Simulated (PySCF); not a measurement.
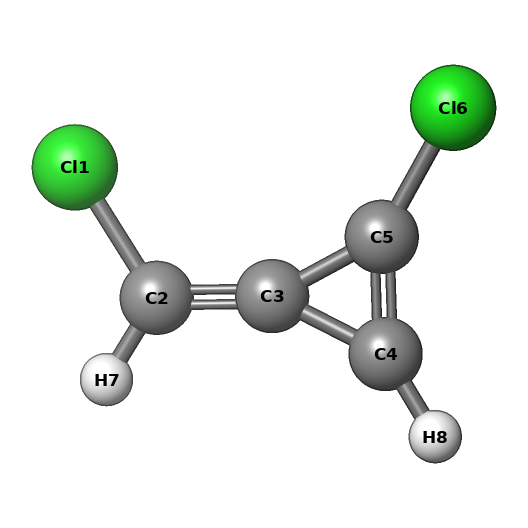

Computed geometry: PBE0-D3(BJ)/def2-SVP optimisation. No frequency run is at hand to confirm it as a minimum. Properties computed with B3LYP/pcJ-1 indirect spin-spin coupling, non-relativistic, gas phase (PySCF 2.14.0). Isotopes: 13C, 1H.

Give the spin–spin coupling constants of these pairs, with the number of bonds between them: C2/C3, C4/C5, C2/C4, C3/H7, C5/H8, C5/H7.

| pair | bonds apart | J (Hz) |
| --- | --- | --- |
| C2, C3 | 1 | 131.6 |
| C4, C5 | 1 | 55.2 |
| C2, C4 | 2 | 0.9 |
| C3, H7 | 2 | 12.1 |
| C5, H8 | 2 | −4.6 |
| C5, H7 | 3 | 13.6 |

Timing: the B3LYP/pcJ-1 indirect spin-spin coupling run behind this (8 atoms in its input) needed 31 s on one thread (processor not recorded).
